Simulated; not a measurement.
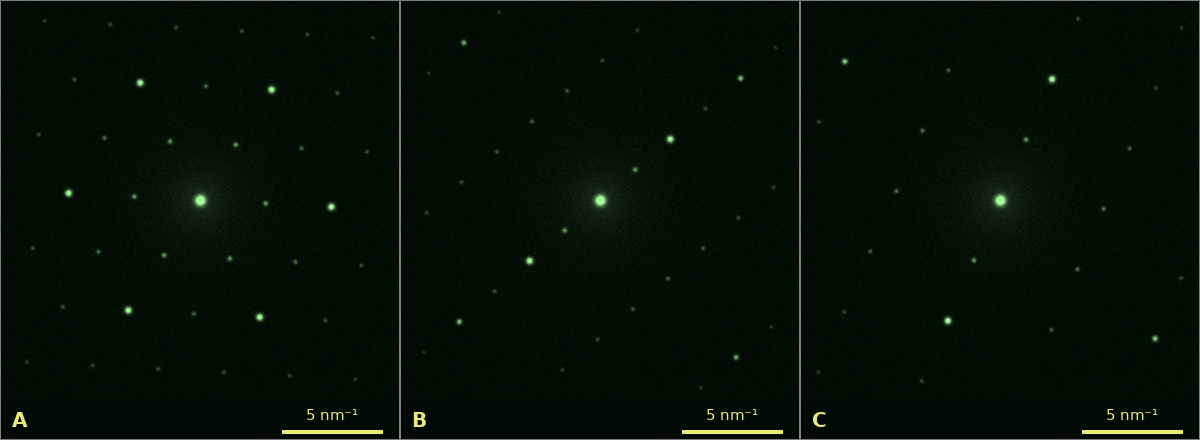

Simulated selected-area electron diffraction patterns (120 kV, kinematic approximation, thin crystal, B = 0.5 Å² for all atoms).

All three come from CmPd3, space group Pm-3m (No. 221), a = 4.30 Å. Structure: the end point of a relaxation at fixed volume with the program, DFT PBE, scalar-relativistic, plane waves, PAW.

| atom | site | symmetry | x | y | z |
| --- | --- | --- | --- | --- | --- |
| Cm | 1a | m-3m | 0.0000 | 0.0000 | 0.0000 |
| Pd | 3c | 4/mm.m | 0.0000 | 0.5000 | 0.5000 |

Question: Assign the zone axes [111], [210], [221] to A, B and C.

Answer: A is [111]: hexagonal net of -1 1 0 at d = 3.04 Å and -1 0 1 at d = 3.04 Å, at 60.0°. B is [210]: rectangular net of 0 0 1 at d = 4.30 Å and 1 -2 0 (weak) at d = 1.92 Å, at 90.0°. C is [221]: centred rectangular net of -1 1 0 at d = 3.04 Å and -1 0 2 at d = 1.92 Å, at 71.6°.

Run time: a run of the PBE fixed-volume relaxation behind this (8 atoms in its input) needed 68 s on 2 threads (processor not recorded). The program was a development build.
